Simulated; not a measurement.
# Ca2Ir (hypothetical): pressure against volume, fitted and tested on a withheld row

System: Ca2Ir (hypothetical), 2 Ca and 1 Ir in the cell, space group Fm-3m. From the study “Grüneisen parameters and expansion of Ca2Ir (hypothetical, Fm-3m)”.

Method: DFT PBE, scalar-relativistic, plane waves, PAW. Settings shared by all rows: cutoff 420 eV, 12×12×12 k-mesh, Methfessel-Paxton occupations, smearing width 0.15 eV. The q-mesh is coarse, and the expansion can converge slowly with it.

Each row is one run; the cell is scaled evenly and the fractional positions agree within 0.0002.

The table, with one value held back (times on 4 threads of Arm Neoverse N1, shared host):

```
volume (Å³/atom)  pressure (GPa)   time
          26.351           1.533  3.1 s
          26.758           0.737  3.3 s
          27.573          -0.691  3.3 s
          27.981               ?  3.2 s
          28.524          -2.110  3.3 s
```

**Question.** What pressure should the row at volume = 27.981 Å³/atom hold? Fit a suitable law to the other rows.

**Law.** The bulk modulus is B = −dP/d ln V, and it changes with volume, so the pressure is fitted as a parabola in u = ln(V/27.573). In symbols, P = c0 + c1 u + c2 u², with pressure in GPa.

**Fit.** Least squares on 4 rows gives c0 = -0.6918, c1 = -44.9188 and c2 = 91.4532.

```
volume (Å³/atom)          u  computed      fit  computed − fit
          26.351  -0.045331     1.533   1.5323          0.0007
          26.758  -0.030004     0.737   0.7383         -0.0013
          27.573          0    -0.691  -0.6918          0.0008
          28.524   0.033909    -2.110  -2.1098         -0.0002
```

At V = 27.573, where u = 0, the slope gives B = −dP/d ln V = 44.9 GPa. The fit crosses zero pressure at u = -0.0149, V = 27.16 Å³/atom.

**Prediction.** At volume = 27.981 Å³/atom, u = 0.014689, so the law predicts -1.3319 GPa. The computed value is -1.329 GPa, 0.0029 above the prediction (0.2 % of it). The row lies between fitted rows, so this is an interpolation.

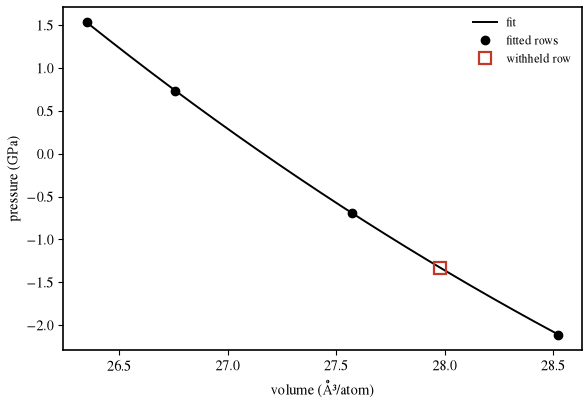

The rows, the fitted law and the withheld row.

[Logs are printed without paths, hosts, clocks, repeated set-up lines and the standing remarks that a program may print on its own settings, such as how far it seeks lower states.]

[Hosts, paths, dates, database ids (printed as entryN), source tags and the programs' standing remarks are cut or masked in the printed files.]

[A step with changed settings may run another functional than the one named; its input shows which.]
